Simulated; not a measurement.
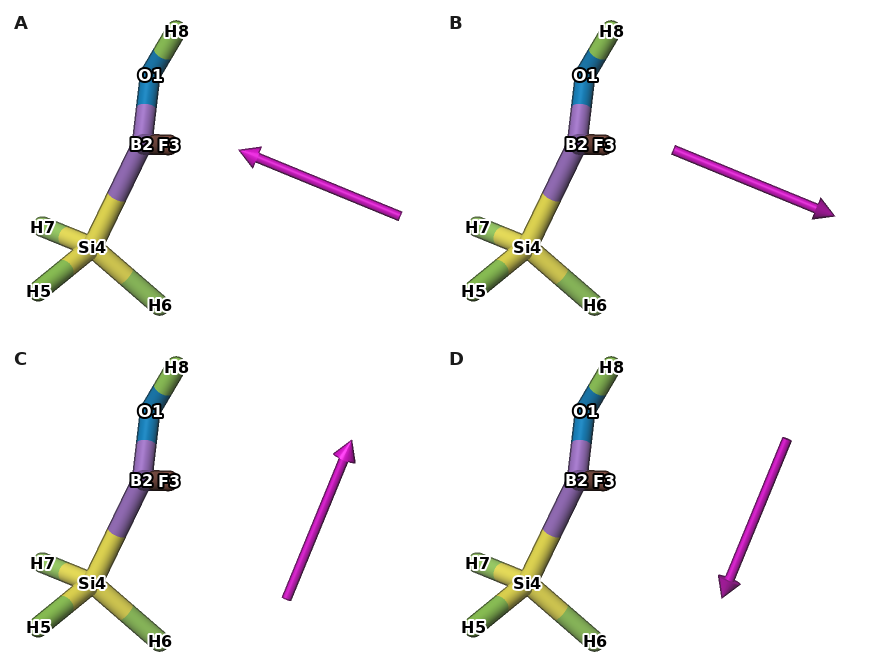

The same molecule four times, each with an arrow. The computed structure is the end point of a PBE-D4/def2-SVP optimisation. No frequency run is at hand to confirm it as a minimum. Level of theory: RKS PBE-D4/def2-SVP.

Which arrow points along the dipole moment, from the negative to the positive end?

Answer. C. The dipole moment is 1.69 D; it points from the side of H5 to the side of H8 (the outermost atoms at the two ends).

The run behind this (8 atoms in its input) needed 89 s on 2 threads of Arm Neoverse V2. The host was shared with other jobs. The program was a development build.
